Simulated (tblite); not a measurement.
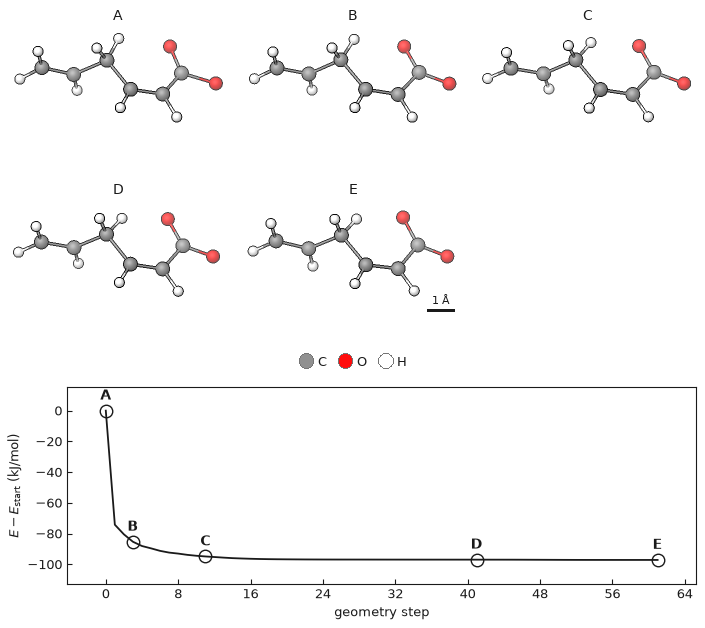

Frames of a relaxation of C6H7O2 (charge −1), marked on the history of the run. Style: ball-and-stick. Shown from a free direction.

Method: GFN2-xTB geometry optimisation, gas phase (tblite). 

> Describe the path.

The energy falls by 97.2 kJ/mol in 61 geometry steps. An H atom moves most after the best rigid fit: 0.29 Å. By element the largest moves are H 0.29 Å, O 0.21 Å, C 0.10 Å. Among the contacts that change: C–O 1.399 → 1.241 Å, C–C 1.438 → 1.547 Å, C–H 1.144 → 1.096 Å, C–C 1.476 → 1.505 Å. Bond angles that change, for instance: C–C–H 117.2° → 105.0°, O–C–O 116.1° → 127.8°, C–C–O 126.6° → 118.2°. From step 0 to 3: a C atom moves most (0.13 Å), energy −85.3 kJ/mol. From step 3 to 11: an H atom moves most (0.15 Å), energy −9.56 kJ/mol. From step 11 to 41: an H atom moves most (0.09 Å), energy −2.08 kJ/mol. From step 41 to 61: an H atom moves most (0.13 Å), energy −0.19 kJ/mol.

```json
{"step": "0", "E − E(0), kJ/mol": "0.00"}
{"step": "1", "E − E(0), kJ/mol": "-74.22"}
{"step": "2", "E − E(0), kJ/mol": "-80.49"}
{"step": "3", "E − E(0), kJ/mol": "-85.32"}
{"step": "4", "E − E(0), kJ/mol": "-88.09"}
{"step": "5", "E − E(0), kJ/mol": "-89.61"}
{"step": "6", "E − E(0), kJ/mol": "-91.24"}
{"step": "7", "E − E(0), kJ/mol": "-92.37"}
{"step": "8", "E − E(0), kJ/mol": "-93.01"}
{"step": "9", "E − E(0), kJ/mol": "-93.83"}
{"step": "10", "E − E(0), kJ/mol": "-94.43"}
{"step": "13", "E − E(0), kJ/mol": "-95.63"}
{"step": "15", "E − E(0), kJ/mol": "-96.20"}
{"step": "18", "E − E(0), kJ/mol": "-96.64"}
{"step": "21", "E − E(0), kJ/mol": "-96.79"}
{"step": "23", "E − E(0), kJ/mol": "-96.85"}
{"step": "26", "E − E(0), kJ/mol": "-96.89"}
{"step": "29", "E − E(0), kJ/mol": "-96.91"}
{"step": "31", "E − E(0), kJ/mol": "-96.92"}
{"step": "34", "E − E(0), kJ/mol": "-96.94"}
{"step": "37", "E − E(0), kJ/mol": "-96.95"}
{"step": "40", "E − E(0), kJ/mol": "-96.96"}
{"step": "42", "E − E(0), kJ/mol": "-96.96"}
{"step": "45", "E − E(0), kJ/mol": "-96.98"}
{"step": "48", "E − E(0), kJ/mol": "-97.04"}
{"step": "50", "E − E(0), kJ/mol": "-97.09"}
{"step": "53", "E − E(0), kJ/mol": "-97.13"}
{"step": "56", "E − E(0), kJ/mol": "-97.14"}
{"step": "58", "E − E(0), kJ/mol": "-97.15"}
{"step": "61", "E − E(0), kJ/mol": "-97.15"}
```

The GFN2-xTB geometry optimisation behind this (15 atoms in its input) took 0.34 s of wall time on one thread of Arm Neoverse V1, with a peak memory of 0.18 GiB. The host was shared with other jobs, which can slow a run.
